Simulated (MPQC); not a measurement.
# A workflow on singlet [NH2]+

We compute the energy (singlet [NH2]+, MP2/jorge-DZP), then a single-point energy (doublet NH2, ZAPT2/jorge-TZP), then the energy (singlet [NH2]+, MP2/jorge-TZP), then a single-point energy (doublet NH2, ZAPT2/jorge-QZP), then the energy (singlet [NH2]+, MP2/jorge-QZP) of H2N. 

Program for the calculation: MPQC 2.3.1.

### 1 The system as given

[NH2]+: 3 atoms, total charge +1, spin state singlet. As SMILES of the parent species, `[NH2]`. Geometry: relaxed at GFN2-xTB. That shape belongs to the parent species and isn't relaxed for this state.

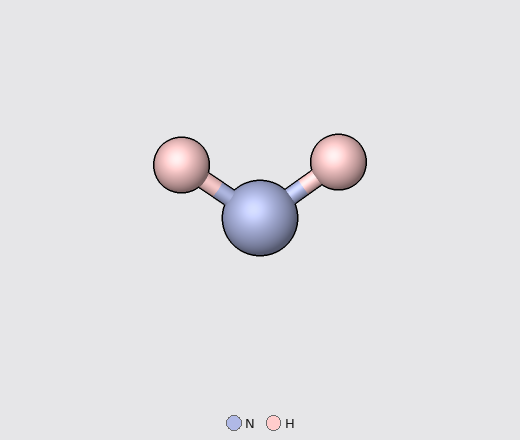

Viewed from a chosen angle; nitrogen light blue, hydrogen pink.

### 2 A single-point energy at MP2/jorge-DZP (run 1)

Contents of mol.in:

```
% H2N
molecule<Molecule>: (
  symmetry = c1
  unit = angstrom
  { atoms geometry } = {
    N  [ 0.307180    -0.182210     0.151440 ]
    H  [ 0.155580     0.820260     0.174790 ]
    H  [ -0.462760    -0.638040    -0.326220 ]
  }
)
basis<GaussianBasisSet>: (
  name = "jorge-DZP"
  molecule = $:molecule
  basisdir = "."
  puream = yes
)
mpqc: (
  checkpoint = no
  savestate = no
  restart = no
  do_energy = yes
  do_gradient = no
  optimize = no
  mole<MBPT2>: (
    molecule = $:molecule
    basis = $:basis
    memory = 1000000000
    method = mp
    nfzc = 1
    reference<CLHF>: (
      molecule = $:molecule
      basis = $:basis
      total_charge = 1
      memory = 1000000000
      print_evals = yes
      maxiter = 70
      value_accuracy = 1e-08
      guess_wavefunction<CLHF>: (
        molecule = $:molecule
        total_charge = 1
        memory = 1000000000
        value_accuracy = 1e-3
        basis<GaussianBasisSet>: (
          name = "STO-3G"
          molecule = $:molecule
        )
      )
    )
  )
)
```

The basis set jorge-DZP is read from a file made from the Basis Set Exchange's data (not shown).

On the command line:

```sh
$ mpqc -o mol.out mol.in
```

Output:

```text
MPQC: Massively Parallel Quantum Chemistry
[...]
      CLSCF::init: total charge = 1
[...]
      nbasis = 7
[...]
      iter     1 energy =  -53.9400749717 delta = 6.05530e-01
[...]
  LUMO is     5   A =  -0.445260
  total scf energy =  -54.9926051809
[...]
  MP2 correlation energy [au]:         -0.122420754116
  MP2 energy [au]:                    -55.115025935013
Value of the MolecularEnergy:  -55.1150259350
[...]
        symmetry = c1
[...]
```

Wall time 0.14 s (1 thread of Arm Neoverse V1, shared host).

### 3 Doublet neutral NH2: the energy at ZAPT2/jorge-TZP (run 2)

Edit mol.in of step 2 so:

```diff
@@ -11,3 +11,3 @@
 basis<GaussianBasisSet>: (
-  name = "jorge-DZP"
+  name = "jorge-TZP"
   molecule = $:molecule
@@ -27,8 +27,9 @@
     memory = 1000000000
-    method = mp
+    method = zapt
     nfzc = 1
-    reference<CLHF>: (
+    reference<HSOSHF>: (
       molecule = $:molecule
       basis = $:basis
-      total_charge = 1
+      total_charge = 0
+      multiplicity = 2
       memory = 1000000000
@@ -37,5 +38,6 @@
       value_accuracy = 1e-08
-      guess_wavefunction<CLHF>: (
+      guess_wavefunction<HSOSHF>: (
         molecule = $:molecule
-        total_charge = 1
+        total_charge = 0
+        multiplicity = 2
         memory = 1000000000
```

The basis set jorge-TZP is read from a file made from the Basis Set Exchange's data (not shown).

On the command line:

```sh
$ mpqc -o mol.out mol.in
```

Output:

```text
MPQC: Massively Parallel Quantum Chemistry
[...]
      HSOSSCF::init: total charge = 0
[...]
   npass  rest  nbasis  nshell  nfuncmax  ndocc  nsocc  nvir  nfzc  nfzv
[...]
      iter     1 energy =  -54.4850434139 delta = 6.54000e-01
[...]
  LUMO is     6   A =   0.157579
  total scf energy =  -55.5109336022
[...]
Value of the MolecularEnergy:  -55.6993299316
[...]
        symmetry = c1
[...]
```

Run time: 2.5 s. Hardware: 1 thread of Arm Neoverse V1, shared host; peak memory 0.24 GiB.

### 4 The energy at MP2/jorge-TZP (run 3)

Edit mol.in of step 3 so:

```diff
@@ -27,9 +27,8 @@
     memory = 1000000000
-    method = zapt
+    method = mp
     nfzc = 1
-    reference<HSOSHF>: (
+    reference<CLHF>: (
       molecule = $:molecule
       basis = $:basis
-      total_charge = 0
-      multiplicity = 2
+      total_charge = 1
       memory = 1000000000
@@ -38,6 +37,5 @@
       value_accuracy = 1e-08
-      guess_wavefunction<HSOSHF>: (
+      guess_wavefunction<CLHF>: (
         molecule = $:molecule
-        total_charge = 0
-        multiplicity = 2
+        total_charge = 1
         memory = 1000000000
```

The basis set jorge-TZP is read from a file made from the Basis Set Exchange's data (not shown).

On the command line:

```sh
$ mpqc -o mol.out mol.in
```

Output:

```text
MPQC: Massively Parallel Quantum Chemistry
[...]
      CLSCF::init: total charge = 1
[...]
      nbasis = 7
[...]
      iter     1 energy =  -53.9400749717 delta = 6.05530e-01
[...]
  LUMO is     5   A =  -0.444609
  total scf energy =  -55.0030920975
[...]
  MP2 correlation energy [au]:         -0.158706528260
  MP2 energy [au]:                    -55.161798625774
Value of the MolecularEnergy:  -55.1617986258
[...]
        symmetry = c1
[...]
```

Run time: 1.7 s. Hardware: 1 thread of Arm Neoverse V1, shared host; peak memory 0.17 GiB.

Run 4 isn't shown in full; the table further down has it.

### 5 A single-point energy at MP2/jorge-QZP (run 5)

Edit mol.in of step 4 so:

```diff
@@ -11,3 +11,3 @@
 basis<GaussianBasisSet>: (
-  name = "jorge-TZP"
+  name = "jorge-QZP"
   molecule = $:molecule
```

The basis set jorge-QZP is read from a file made from the Basis Set Exchange's data (not shown).

On the command line:

```sh
$ mpqc -o mol.out mol.in
```

Output:

```text
MPQC: Massively Parallel Quantum Chemistry
[...]
      CLSCF::init: total charge = 1
[...]
      nbasis = 7
[...]
      iter     1 energy =  -53.9400749717 delta = 6.05530e-01
[...]
  LUMO is     5   A =  -0.444606
  total scf energy =  -55.0083525680
[...]
  MP2 correlation energy [au]:         -0.172138938130
  MP2 energy [au]:                    -55.180491506122
Value of the MolecularEnergy:  -55.1804915061
[...]
        symmetry = c1
[...]
```

Run time: 19 s. Hardware: 1 thread of Arm Neoverse V1, shared host; peak memory 0.49 GiB.

### 6 Overview of the runs

| run | level | partner | energy (Eh) | HOMO energy (eV) | LUMO energy (eV) | HOMO–LUMO gap (eV) | wall time |
| --- | --- | --- | --- | --- | --- | --- | --- |
| 1 | MP2/jorge-DZP | cation | -55.115026 | -23.40 | -12.12 | 11.28 | 0.14 s |
| 2 | ZAPT2/jorge-TZP | base | -55.699330 | – | – | – | 2.5 s |
| 3 | MP2/jorge-TZP | cation | -55.161799 | -23.42 | -12.10 | 11.32 | 1.7 s |
| 4 | ZAPT2/jorge-QZP | base | -55.720466 | – | – | – | 27 s |
| 5 | MP2/jorge-QZP | cation | -55.180492 | -23.42 | -12.10 | 11.33 | 19 s |

### 7 Summary of results

| quantity | value |
| --- | --- |
| run 5, MP2/jorge-QZP: total energy | -55.18049 Eh |
| run 5, MP2/jorge-QZP: HOMO energy (Hartree–Fock orbitals) | -23.42 eV |
| run 5, MP2/jorge-QZP: LUMO energy (Hartree–Fock orbitals) | -12.10 eV |
| run 5, MP2/jorge-QZP: HOMO–LUMO gap (Hartree–Fock orbitals) | 11.33 eV |
| run 5, MP2/jorge-QZP: correlation energy (1 core orbital frozen) | -172.1 mEh |

All runs together took 50 s, the longest 27 s.
